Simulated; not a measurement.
**WH2Cl6: molecular dynamics (part 1 of 4)**

System: WH2Cl6.
Method: RHF/def2-SVP.

It belongs to a series of runs on one base structure; here: dynamics from the highest image of the converged band. Figures and captions count atoms from 1; the log counts them from 0 in places.

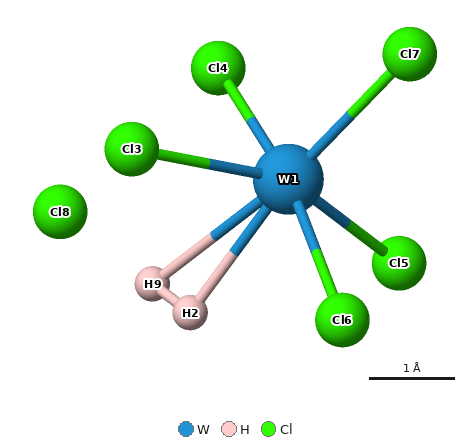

Figure 1. The input geometry (ball-and-stick view, seen at a tilt; atoms are numbered from 1 in the order of the input). Sticks mark near contacts. Bond lengths as drawn: Cl–W 2.21 to 2.32 Å, H–H 0.81 Å and H–W 2.04 to 2.33 Å.

**Input file**
```yaml
crystal:
  periodic: [false, false, false]
  atoms:
    - { symbol: W, position_ang: [0.106023, -0.057693, -0.339855] }
    - { symbol: H, position_ang: [0.401156, -0.048004, 1.676704] }
    - { symbol: Cl, position_ang: [2.358922, -0.363622, -0.228041] }
    - { symbol: Cl, position_ang: [0.41642, 2.122391, -0.516094] }
    - { symbol: Cl, position_ang: [-2.006776, 0.341599, 0.425054] }
    - { symbol: Cl, position_ang: [-0.178204, -2.286991, 0.240169] }
    - { symbol: Cl, position_ang: [-0.27354, -0.49568, -2.524689] }
    - { symbol: Cl, position_ang: [1.064235, 2.642897, 2.07408] }
    - { symbol: H, position_ang: [0.592865, 0.729703, 1.79677] }
basis:
  gaussian: { orbitals: def2-SVP }
hamiltonian:
  xc: hf
md:
  timestep: 0.5
  n_steps: 200
  ensemble: nve
  temperature: 100.0
  initial_velocities: maxwell_boltzmann
  seed: 6396
```

Launched with:
```bash
dft run input.yaml --threads 4 --pin off --max-ram 5120MiB --backend cpu --events-out ev --progress --plain --runs-dir out
```

**Log**
```
Engine: dft, aarch64-unknown-linux-gnu
Functional definition: HF
  exchange = exact_x
  correlation = 0
1490 factors; integrals over basis functions are off by at most 2.7e-4 eV
mean field evaluation 1: about -76821.4820 eV, gradient 7.0e1 eV
mean field evaluation 2: about -76821.8334 eV, gradient 7.0e1 eV
mean field evaluation 4: about -76832.4056 eV, gradient 2.9e1 eV
mean field evaluation 8: about -76835.3914 eV, gradient 1.5e0 eV
mean field evaluation 16: about -76835.4854 eV, gradient 8.0e-2 eV
mean field evaluation 32: about -76832.8947 eV, gradient 1.0e1 eV
mean field evaluation 64: about -76825.4669 eV, gradient 3.5e1 eV
mean field evaluation 96: about -76831.1073 eV, gradient 1.8e1 eV
mean field evaluation 128: about -76831.0007 eV, gradient 1.3e1 eV
mean field evaluation 160: about -76828.5288 eV, gradient 1.2e1 eV
mean field evaluation 192: about -76828.6290 eV, gradient 2.5e1 eV
mean field evaluation 224: about -76828.9788 eV, gradient 2.1e1 eV
mean field -76835.48580828 eV, -2823.6520224915 hartree, gradient 7.1e-5 eV, S^2 0.000000; 1 other end points of the search recorded, 0 dependent functions left out
the calculation of the forces begins
reference -76835.48580828 eV, -2823.6520224915 hartree; 59, 59 occupied and 91, 91 virtual orbitals, 1490 factors
md step     0: t =     0.00 fs  T =   100.0 K  F+E_penalty+E_count = -76835.48580828 eV  E_kin = 0.090482 eV  conserved = -76835.39532628 eV  (298 SCF iters)
these checks for a lower state are left out or cut short: starts, cluster_reference, orbital_swaps, neighbouring_geometries, increment
1490 factors; integrals over basis functions are off by at most 2.7e-4 eV
mean field -76835.48484052 eV, -2823.6519869269 hartree, gradient 1.7e-5 eV, S^2 0.000000; 0 other end points of the search recorded, 0 dependent functions left out
the calculation of the forces begins
reference -76835.48484052 eV, -2823.6519869269 hartree; 59, 59 occupied and 91, 91 virtual orbitals, 1490 factors
md step     1: t =     0.50 fs  T =    99.0 K  F+E_penalty+E_count = -76835.48484052 eV  E_kin = 0.089533 eV  conserved = -76835.39530768 eV  (72 SCF iters)
[... from here on the SCF iterations and repeated set-up lines of each step are left out, up to the last step ...]
md step     2: t =     1.00 fs  T =    96.7 K  F+E_penalty+E_count = -76835.48281210 eV  E_kin = 0.087534 eV  conserved = -76835.39527805 eV  (70 SCF iters)
md step     3: t =     1.50 fs  T =    93.9 K  F+E_penalty+E_count = -76835.48017609 eV  E_kin = 0.084929 eV  conserved = -76835.39524708 eV  (73 SCF iters)
md step     4: t =     2.00 fs  T =    90.8 K  F+E_penalty+E_count = -76835.47741737 eV  E_kin = 0.082195 eV  conserved = -76835.39522251 eV  (84 SCF iters)
md step     5: t =     2.50 fs  T =    88.1 K  F+E_penalty+E_count = -76835.47493007 eV  E_kin = 0.079722 eV  conserved = -76835.39520838 eV  (86 SCF iters)
md step     6: t =     3.00 fs  T =    85.9 K  F+E_penalty+E_count = -76835.47294321 eV  E_kin = 0.077736 eV  conserved = -76835.39520710 eV  (86 SCF iters)
md step     7: t =     3.50 fs  T =    84.3 K  F+E_penalty+E_count = -76835.47148604 eV  E_kin = 0.076268 eV  conserved = -76835.39521755 eV  (85 SCF iters)
md step     8: t =     4.00 fs  T =    83.1 K  F+E_penalty+E_count = -76835.47039623 eV  E_kin = 0.075159 eV  conserved = -76835.39523756 eV  (72 SCF iters)
md step     9: t =     4.50 fs  T =    81.9 K  F+E_penalty+E_count = -76835.46936031 eV  E_kin = 0.074098 eV  conserved = -76835.39526247 eV  (83 SCF iters)
md step    10: t =     5.00 fs  T =    80.4 K  F+E_penalty+E_count = -76835.46799130 eV  E_kin = 0.072706 eV  conserved = -76835.39528549 eV  (76 SCF iters)
md step    11: t =     5.50 fs  T =    78.1 K  F+E_penalty+E_count = -76835.46593863 eV  E_kin = 0.070640 eV  conserved = -76835.39529854 eV  (86 SCF iters)
md step    12: t =     6.00 fs  T =    74.8 K  F+E_penalty+E_count = -76835.46301493 eV  E_kin = 0.067720 eV  conserved = -76835.39529448 eV  (86 SCF iters)
md step    13: t =     6.50 fs  T =    70.8 K  F+E_penalty+E_count = -76835.45930371 eV  E_kin = 0.064033 eV  conserved = -76835.39527059 eV  (86 SCF iters)
md step    14: t =     7.00 fs  T =    66.3 K  F+E_penalty+E_count = -76835.45519492 eV  E_kin = 0.059963 eV  conserved = -76835.39523189 eV  (93 SCF iters)
md step    15: t =     7.50 fs  T =    62.0 K  F+E_penalty+E_count = -76835.45130194 eV  E_kin = 0.056111 eV  conserved = -76835.39519113 eV  (76 SCF iters)
md step    16: t =     8.00 fs  T =    58.7 K  F+E_penalty+E_count = -76835.44826254 eV  E_kin = 0.053098 eV  conserved = -76835.39516410 eV  (92 SCF iters)
md step    17: t =     8.50 fs  T =    56.7 K  F+E_penalty+E_count = -76835.44649825 eV  E_kin = 0.051337 eV  conserved = -76835.39516154 eV  (91 SCF iters)
md step    18: t =     9.00 fs  T =    56.2 K  F+E_penalty+E_count = -76835.44605298 eV  E_kin = 0.050871 eV  conserved = -76835.39518244 eV  (89 SCF iters)
md step    19: t =     9.50 fs  T =    56.8 K  F+E_penalty+E_count = -76835.44660280 eV  E_kin = 0.051387 eV  conserved = -76835.39521536 eV  (70 SCF iters)
md step    20: t =    10.00 fs  T =    57.9 K  F+E_penalty+E_count = -76835.44762634 eV  E_kin = 0.052381 eV  conserved = -76835.39524523 eV  (70 SCF iters)
md step    21: t =    10.50 fs  T =    59.0 K  F+E_penalty+E_count = -76835.44863637 eV  E_kin = 0.053376 eV  conserved = -76835.39526050 eV  (71 SCF iters)
md step    22: t =    11.00 fs  T =    59.8 K  F+E_penalty+E_count = -76835.44935811 eV  E_kin = 0.054101 eV  conserved = -76835.39525756 eV  (85 SCF iters)
md step    23: t =    11.50 fs  T =    60.3 K  F+E_penalty+E_count = -76835.44979197 eV  E_kin = 0.054552 eV  conserved = -76835.39523979 eV  (88 SCF iters)
md step    24: t =    12.00 fs  T =    60.7 K  F+E_penalty+E_count = -76835.45017125 eV  E_kin = 0.054958 eV  conserved = -76835.39521342 eV  (79 SCF iters)
md step    25: t =    12.50 fs  T =    61.5 K  F+E_penalty+E_count = -76835.45086808 eV  E_kin = 0.055683 eV  conserved = -76835.39518492 eV  (74 SCF iters)
md step    26: t =    13.00 fs  T =    63.1 K  F+E_penalty+E_count = -76835.45229700 eV  E_kin = 0.057139 eV  conserved = -76835.39515841 eV  (80 SCF iters)
md step    27: t =    13.50 fs  T =    66.0 K  F+E_penalty+E_count = -76835.45485087 eV  E_kin = 0.059716 eV  conserved = -76835.39513518 eV  (80 SCF iters)
md step    28: t =    14.00 fs  T =    70.5 K  F+E_penalty+E_count = -76835.45888056 eV  E_kin = 0.063767 eV  conserved = -76835.39511343 eV  (80 SCF iters)
md step    29: t =    14.50 fs  T =    77.0 K  F+E_penalty+E_count = -76835.46472019 eV  E_kin = 0.069631 eV  conserved = -76835.39508869 eV  (85 SCF iters)
md step    30: t =    15.00 fs  T =    85.9 K  F+E_penalty+E_count = -76835.47275478 eV  E_kin = 0.077700 eV  conserved = -76835.39505482 eV  (84 SCF iters)
md step    31: t =    15.50 fs  T =    97.8 K  F+E_penalty+E_count = -76835.48352382 eV  E_kin = 0.088521 eV  conserved = -76835.39500295 eV  (69 SCF iters)
md step    32: t =    16.00 fs  T =   113.8 K  F+E_penalty+E_count = -76835.49786065 eV  E_kin = 0.102938 eV  conserved = -76835.39492286 eV  (69 SCF iters)
md step    33: t =    16.50 fs  T =   135.1 K  F+E_penalty+E_count = -76835.51705715 eV  E_kin = 0.122253 eV  conserved = -76835.39480433 eV  (71 SCF iters)
md step    34: t =    17.00 fs  T =   164.0 K  F+E_penalty+E_count = -76835.54304035 eV  E_kin = 0.148403 eV  conserved = -76835.39463721 eV  (64 SCF iters)
md step    35: t =    17.50 fs  T =   203.5 K  F+E_penalty+E_count = -76835.57855223 eV  E_kin = 0.184142 eV  conserved = -76835.39441019 eV  (61 SCF iters)
md step    36: t =    18.00 fs  T =   257.8 K  F+E_penalty+E_count = -76835.62734530 eV  E_kin = 0.233237 eV  conserved = -76835.39410824 eV  (58 SCF iters)
md step    37: t =    18.50 fs  T =   332.4 K  F+E_penalty+E_count = -76835.69443627 eV  E_kin = 0.300727 eV  conserved = -76835.39370926 eV  (55 SCF iters)
md step    38: t =    19.00 fs  T =   434.6 K  F+E_penalty+E_count = -76835.78645633 eV  E_kin = 0.393265 eV  conserved = -76835.39319160 eV  (54 SCF iters)
md step    39: t =    19.50 fs  T =   574.1 K  F+E_penalty+E_count = -76835.91198941 eV  E_kin = 0.519419 eV  conserved = -76835.39257006 eV  (53 SCF iters)
md step    40: t =    20.00 fs  T =   761.9 K  F+E_penalty+E_count = -76836.08140391 eV  E_kin = 0.689418 eV  conserved = -76835.39198612 eV  (51 SCF iters)
md step    41: t =    20.50 fs  T =  1009.1 K  F+E_penalty+E_count = -76836.30493047 eV  E_kin = 0.913068 eV  conserved = -76835.39186220 eV  (48 SCF iters)
md step    42: t =    21.00 fs  T =  1319.2 K  F+E_penalty+E_count = -76836.58674799 eV  E_kin = 1.193633 eV  conserved = -76835.39311525 eV  (47 SCF iters)
md step    43: t =    21.50 fs  T =  1674.4 K  F+E_penalty+E_count = -76836.91227955 eV  E_kin = 1.515055 eV  conserved = -76835.39722445 eV  (48 SCF iters)
md step    44: t =    22.00 fs  T =  2014.2 K  F+E_penalty+E_count = -76837.22820251 eV  E_kin = 1.822460 eV  conserved = -76835.40574222 eV  (48 SCF iters)
md step    45: t =    22.50 fs  T =  2216.1 K  F+E_penalty+E_count = -76837.42362592 eV  E_kin = 2.005134 eV  conserved = -76835.41849143 eV  (48 SCF iters)
md step    46: t =    23.00 fs  T =  2114.2 K  F+E_penalty+E_count = -76837.34217907 eV  E_kin = 1.912969 eV  conserved = -76835.42921017 eV  (46 SCF iters)
md step    47: t =    23.50 fs  T =  1620.5 K  F+E_penalty+E_count = -76836.88792658 eV  E_kin = 1.466233 eV  conserved = -76835.42169330 eV  (46 SCF iters)
md step    48: t =    24.00 fs  T =   952.7 K  F+E_penalty+E_count = -76836.24988258 eV  E_kin = 0.862054 eV  conserved = -76835.38782811 eV  (45 SCF iters)
md step    49: t =    24.50 fs  T =   642.1 K  F+E_penalty+E_count = -76835.94819283 eV  E_kin = 0.580994 eV  conserved = -76835.36719874 eV  (45 SCF iters)
md step    50: t =    25.00 fs  T =   969.0 K  F+E_penalty+E_count = -76836.27021867 eV  E_kin = 0.876799 eV  conserved = -76835.39341958 eV  (45 SCF iters)
md step    51: t =    25.50 fs  T =  1581.5 K  F+E_penalty+E_count = -76836.85402459 eV  E_kin = 1.431003 eV  conserved = -76835.42302155 eV  (45 SCF iters)
md step    52: t =    26.00 fs  T =  1995.9 K  F+E_penalty+E_count = -76837.23165939 eV  E_kin = 1.805919 eV  conserved = -76835.42574070 eV  (46 SCF iters)
md step    53: t =    26.50 fs  T =  2069.7 K  F+E_penalty+E_count = -76837.28722780 eV  E_kin = 1.872684 eV  conserved = -76835.41454357 eV  (45 SCF iters)
md step    54: t =    27.00 fs  T =  1912.7 K  F+E_penalty+E_count = -76837.13454279 eV  E_kin = 1.730647 eV  conserved = -76835.40389541 eV  (46 SCF iters)
md step    55: t =    27.50 fs  T =  1670.0 K  F+E_penalty+E_count = -76836.90895845 eV  E_kin = 1.511031 eV  conserved = -76835.39792743 eV  (46 SCF iters)
md step    56: t =    28.00 fs  T =  1431.5 K  F+E_penalty+E_count = -76836.69091196 eV  E_kin = 1.295219 eV  conserved = -76835.39569319 eV  (46 SCF iters)
md step    57: t =    28.50 fs  T =  1232.1 K  F+E_penalty+E_count = -76836.51014222 eV  E_kin = 1.114838 eV  conserved = -76835.39530389 eV  (47 SCF iters)
md step    58: t =    29.00 fs  T =  1077.0 K  F+E_penalty+E_count = -76836.36985957 eV  E_kin = 0.974450 eV  conserved = -76835.39540914 eV  (46 SCF iters)
md step    59: t =    29.50 fs  T =   962.1 K  F+E_penalty+E_count = -76836.26588379 eV  E_kin = 0.870491 eV  conserved = -76835.39539264 eV  (48 SCF iters)
md step    60: t =    30.00 fs  T =   885.1 K  F+E_penalty+E_count = -76836.19594290 eV  E_kin = 0.800815 eV  conserved = -76835.39512807 eV  (46 SCF iters)
md step    61: t =    30.50 fs  T =   847.9 K  F+E_penalty+E_count = -76836.16190585 eV  E_kin = 0.767222 eV  conserved = -76835.39468374 eV  (48 SCF iters)
md step    62: t =    31.00 fs  T =   856.3 K  F+E_penalty+E_count = -76836.16891636 eV  E_kin = 0.774756 eV  conserved = -76835.39416032 eV  (49 SCF iters)
md step    63: t =    31.50 fs  T =   917.6 K  F+E_penalty+E_count = -76836.22386809 eV  E_kin = 0.830220 eV  conserved = -76835.39364817 eV  (50 SCF iters)
md step    64: t =    32.00 fs  T =  1039.6 K  F+E_penalty+E_count = -76836.33389621 eV  E_kin = 0.940619 eV  conserved = -76835.39327770 eV  (49 SCF iters)
md step    65: t =    32.50 fs  T =  1227.8 K  F+E_penalty+E_count = -76836.50426267 eV  E_kin = 1.110942 eV  conserved = -76835.39332076 eV  (50 SCF iters)
md step    66: t =    33.00 fs  T =  1480.9 K  F+E_penalty+E_count = -76836.73428040 eV  E_kin = 1.339972 eV  conserved = -76835.39430887 eV  (51 SCF iters)
md step    67: t =    33.50 fs  T =  1782.2 K  F+E_penalty+E_count = -76837.00968604 eV  E_kin = 1.612560 eV  conserved = -76835.39712589 eV  (51 SCF iters)
md step    68: t =    34.00 fs  T =  2086.2 K  F+E_penalty+E_count = -76837.29054685 eV  E_kin = 1.887639 eV  conserved = -76835.40290778 eV  (51 SCF iters)
md step    69: t =    34.50 fs  T =  2304.4 K  F+E_penalty+E_count = -76837.49731172 eV  E_kin = 2.085092 eV  conserved = -76835.41221933 eV  (51 SCF iters)
md step    70: t =    35.00 fs  T =  2306.7 K  F+E_penalty+E_count = -76837.50948073 eV  E_kin = 2.087167 eV  conserved = -76835.42231415 eV  (50 SCF iters)
md step    71: t =    35.50 fs  T =  1985.0 K  F+E_penalty+E_count = -76837.21859011 eV  E_kin = 1.796078 eV  conserved = -76835.42251217 eV  (50 SCF iters)
md step    72: t =    36.00 fs  T =  1423.9 K  F+E_penalty+E_count = -76836.68771772 eV  E_kin = 1.288398 eV  conserved = -76835.39931932 eV  (50 SCF iters)
md step    73: t =    36.50 fs  T =  1030.9 K  F+E_penalty+E_count = -76836.30204921 eV  E_kin = 0.932775 eV  conserved = -76835.36927381 eV  (51 SCF iters)
md step    74: t =    37.00 fs  T =  1227.8 K  F+E_penalty+E_count = -76836.48782383 eV  E_kin = 1.110913 eV  conserved = -76835.37691122 eV  (51 SCF iters)
md step    75: t =    37.50 fs  T =  1911.3 K  F+E_penalty+E_count = -76837.13969106 eV  E_kin = 1.729365 eV  conserved = -76835.41032601 eV  (48 SCF iters)
md step    76: t =    38.00 fs  T =  2586.9 K  F+E_penalty+E_count = -76837.76713419 eV  E_kin = 2.340635 eV  conserved = -76835.42649875 eV  (49 SCF iters)
md step    77: t =    38.50 fs  T =  2929.0 K  F+E_penalty+E_count = -76838.07277606 eV  E_kin = 2.650224 eV  conserved = -76835.42255244 eV  (48 SCF iters)
md step    78: t =    39.00 fs  T =  2920.3 K  F+E_penalty+E_count = -76838.05537586 eV  E_kin = 2.642303 eV  conserved = -76835.41307266 eV  (47 SCF iters)
md step    79: t =    39.50 fs  T =  2674.1 K  F+E_penalty+E_count = -76837.82501874 eV  E_kin = 2.419547 eV  conserved = -76835.40547153 eV  (47 SCF iters)
md step    80: t =    40.00 fs  T =  2303.3 K  F+E_penalty+E_count = -76837.48464549 eV  E_kin = 2.084082 eV  conserved = -76835.40056377 eV  (46 SCF iters)
md step    81: t =    40.50 fs  T =  1889.3 K  F+E_penalty+E_count = -76837.10658703 eV  E_kin = 1.709431 eV  conserved = -76835.39715568 eV  (46 SCF iters)
md step    82: t =    41.00 fs  T =  1492.0 K  F+E_penalty+E_count = -76836.74424453 eV  E_kin = 1.350013 eV  conserved = -76835.39423127 eV  (47 SCF iters)
md step    83: t =    41.50 fs  T =  1163.4 K  F+E_penalty+E_count = -76836.44429145 eV  E_kin = 1.052670 eV  conserved = -76835.39162189 eV  (46 SCF iters)
md step    84: t =    42.00 fs  T =   948.2 K  F+E_penalty+E_count = -76836.24782606 eV  E_kin = 0.857926 eV  conserved = -76835.38990031 eV  (48 SCF iters)
md step    85: t =    42.50 fs  T =   875.1 K  F+E_penalty+E_count = -76836.18155928 eV  E_kin = 0.791842 eV  conserved = -76835.38971777 eV  (47 SCF iters)
md step    86: t =    43.00 fs  T =   947.5 K  F+E_penalty+E_count = -76836.24837807 eV  E_kin = 0.857304 eV  conserved = -76835.39107448 eV  (48 SCF iters)
md step    87: t =    43.50 fs  T =  1143.0 K  F+E_penalty+E_count = -76836.42738706 eV  E_kin = 1.034171 eV  conserved = -76835.39321573 eV  (47 SCF iters)
md step    88: t =    44.00 fs  T =  1425.3 K  F+E_penalty+E_count = -76836.68485697 eV  E_kin = 1.289629 eV  conserved = -76835.39522795 eV  (48 SCF iters)
md step    89: t =    44.50 fs  T =  1758.5 K  F+E_penalty+E_count = -76836.98780440 eV  E_kin = 1.591107 eV  conserved = -76835.39669749 eV  (46 SCF iters)
md step    90: t =    45.00 fs  T =  2114.0 K  F+E_penalty+E_count = -76837.31072493 eV  E_kin = 1.912783 eV  conserved = -76835.39794164 eV  (47 SCF iters)
md step    91: t =    45.50 fs  T =  2466.7 K  F+E_penalty+E_count = -76837.63182362 eV  E_kin = 2.231939 eV  conserved = -76835.39988494 eV  (47 SCF iters)
md step    92: t =    46.00 fs  T =  2781.4 K  F+E_penalty+E_count = -76837.92045293 eV  E_kin = 2.516636 eV  conserved = -76835.40381654 eV  (49 SCF iters)
md step    93: t =    46.50 fs  T =  2994.2 K  F+E_penalty+E_count = -76838.12009656 eV  E_kin = 2.709257 eV  conserved = -76835.41083938 eV  (49 SCF iters)
md step    94: t =    47.00 fs  T =  3002.8 K  F+E_penalty+E_count = -76838.13704681 eV  E_kin = 2.717005 eV  conserved = -76835.42004167 eV  (49 SCF iters)
md step    95: t =    47.50 fs  T =  2696.4 K  F+E_penalty+E_count = -76837.86415196 eV  E_kin = 2.439795 eV  conserved = -76835.42435671 eV  (87 SCF iters)
md step    96: t =    48.00 fs  T =  2082.0 K  F+E_penalty+E_count = -76837.29365068 eV  E_kin = 1.883836 eV  conserved = -76835.40981470 eV  (50 SCF iters)
md step    97: t =    48.50 fs  T =  1456.9 K  F+E_penalty+E_count = -76836.69612335 eV  E_kin = 1.318242 eV  conserved = -76835.37788136 eV  (48 SCF iters)
md step    98: t =    49.00 fs  T =  1296.1 K  F+E_penalty+E_count = -76836.54134965 eV  E_kin = 1.172728 eV  conserved = -76835.36862148 eV  (49 SCF iters)
md step    99: t =    49.50 fs  T =  1724.0 K  F+E_penalty+E_count = -76836.95661969 eV  E_kin = 1.559931 eV  conserved = -76835.39668854 eV  (50 SCF iters)
md step   100: t =    50.00 fs  T =  2349.3 K  F+E_penalty+E_count = -76837.54627871 eV  E_kin = 2.125667 eV  conserved = -76835.42061219 eV  (50 SCF iters)
md step   101: t =    50.50 fs  T =  2762.3 K  F+E_penalty+E_count = -76837.92141075 eV  E_kin = 2.499406 eV  conserved = -76835.42200434 eV  (51 SCF iters)
md step   102: t =    51.00 fs  T =  2858.0 K  F+E_penalty+E_count = -76837.99894381 eV  E_kin = 2.586000 eV  conserved = -76835.41294366 eV  (51 SCF iters)
md step   103: t =    51.50 fs  T =  2728.1 K  F+E_penalty+E_count = -76837.87257550 eV  E_kin = 2.468462 eV  conserved = -76835.40411384 eV  (53 SCF iters)
md step   104: t =    52.00 fs  T =  2494.8 K  F+E_penalty+E_count = -76837.65583807 eV  E_kin = 2.257326 eV  conserved = -76835.39851200 eV  (49 SCF iters)
md step   105: t =    52.50 fs  T =  2243.8 K  F+E_penalty+E_count = -76837.42601150 eV  E_kin = 2.030268 eV  conserved = -76835.39574352 eV  (49 SCF iters)
```

Time and hardware: the run behind this (9 atoms in its input) took 9.6 min on 4 threads of Arm Neoverse V1, with a peak memory of 0.57 GiB. The host was shared, and the program was a development build.
